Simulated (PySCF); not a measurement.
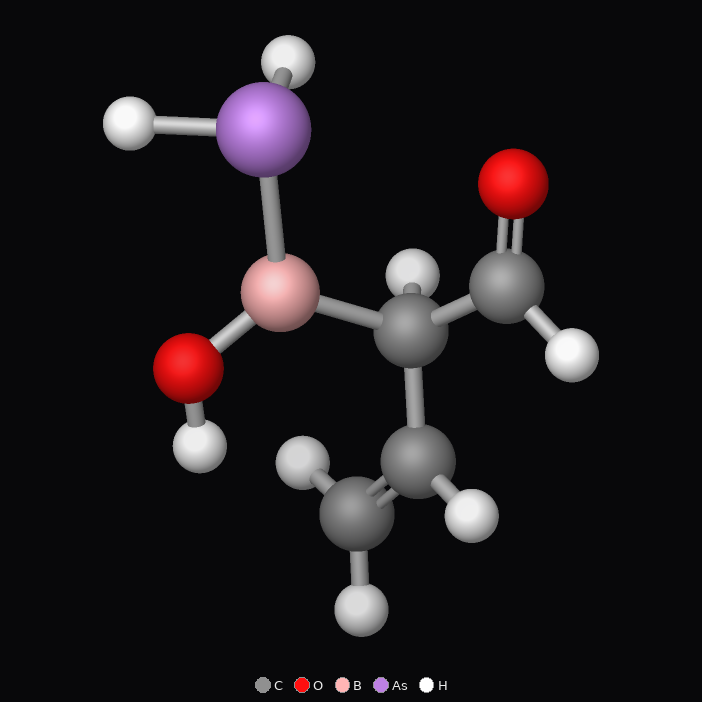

The computed structure is the end point of a GFN2-xTB optimisation. No frequency run is at hand to confirm it as a minimum. Level of theory: B3LYP/def2-SVPD, gas phase (PySCF 2.14.0). Excitations: vertical, linear response.

Question: Give the mean static polarisability at this level.

Answer: 102.1 bohr³.

Question: Estimate the dipole moment.

Answer: 4.36 D.

Question: What is the HOMO energy (Kohn–Sham orbital)?

Answer: −6.81 eV.

Question: Give the lowest vertical singlet excitation at this level.

Answer: 4.15 eV.

The geometry is semi-empirical. Around As, B such bond lengths and angles can be off by a tenth of an ångström or more and by several degrees, and values that hang on the shape move with them.

Time and hardware: the TDDFT B3LYP/def2-SVPD run behind this (16 atoms in its input) took 64 s of wall time on one thread of Intel Xeon Platinum 8488C, with a peak memory of 1 GiB. The host was shared with other jobs.
